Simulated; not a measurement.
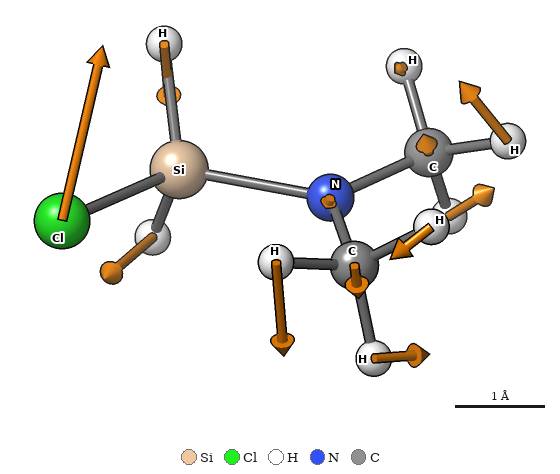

This is a relaxation of C2H8ClNSi. The starting structure is drawn; orange arrows show the displacements, at their true length. The two geometries are superimposed by the best rigid fit.

Style: ball-and-stick. Shown from a free direction.

The run prepares the start of a later molecular dynamics calculation, from a guessed geometry.

Method: RKS B3LYP-D4/6-31G.

The input:
```yaml
crystal:
  periodic: [false, false, false]
  atoms:
    - { symbol: Si, position_ang: [0.0, 0.0, 0.0] }
    - { symbol: Cl, position_ang: [0.0, 0.0, 2.13] }
    - { symbol: H, position_ang: [1.3768, 0.0, -0.4862] }
    - { symbol: H, position_ang: [-0.6877, 1.1914, -0.4862] }
    - { symbol: "N", position_ang: [-0.8572, -1.4851, -0.6061] }
    - { symbol: C, position_ang: [-1.5991, -2.3398, 0.332] }
    - { symbol: H, position_ang: [-1.2218, -2.1735, 1.3626] }
    - { symbol: H, position_ang: [-2.6791, -2.0872, 0.2887] }
    - { symbol: H, position_ang: [-1.4574, -3.4051, 0.0541] }
    - { symbol: C, position_ang: [-0.8082, -1.8308, -2.034] }
    - { symbol: H, position_ang: [-1.6103, -1.2865, -2.5747] }
    - { symbol: H, position_ang: [0.1794, -1.5432, -2.4511] }
    - { symbol: H, position_ang: [-0.9565, -2.9241, -2.1559] }
basis:
  gaussian: { orbitals: "6-31G" }
hamiltonian:
  xc: b3lyp
  dispersion: d4
relax:
  f_tol: 0.02
  max_steps: 40
```

Run as
```bash
dft run input.yaml --threads 1 --pin off --max-ram 2048MiB --backend cpu --events-out ev --progress --plain --runs-dir out
```

**What happened in the run?**

The largest move after the best rigid fit is that of Cl2, 2.05 Å. By element the largest moves are Cl 2.05 Å, H 1.61 Å, C 0.54 Å, N 0.20 Å, Si 0.09 Å. Among the contacts that change: Si1–Cl2 2.130 → 2.233 Å, Si1–N5 1.819 → 1.748 Å, Si1–H3 1.460 → 1.491 Å, C10–H12 1.110 → 1.094 Å. Bond angles that change, for instance: H3–Si1–H4 109.5° → 116.1°, C6–N5–C10 120.0° → 114.4°, Cl2–Si1–H3 109.5° → 104.4°. Among other motions, groups turn about Si1–N5 by about 80°, N5–C10 by about 45°, N5–C6 by about 35°. Over 16 accepted moves (19 points after the start) the energy falls by 12.6 kcal/mol. Largest force component: 1.6 eV/Å at the start, 0.013 eV/Å at the end. The line search rejected the trial steps at points 13, 15, 18 of the run, counted from 0.

Limits of the set-up: the basis has no polarisation functions, which atoms past neon need.

Cost: the B3LYP-D4/6-31G relaxation behind this (13 atoms in its input) needed 92 s on one thread of Arm Neoverse V2, with a peak memory of 0.17 GiB. The host was shared, so the time is rough. The program was a development build.
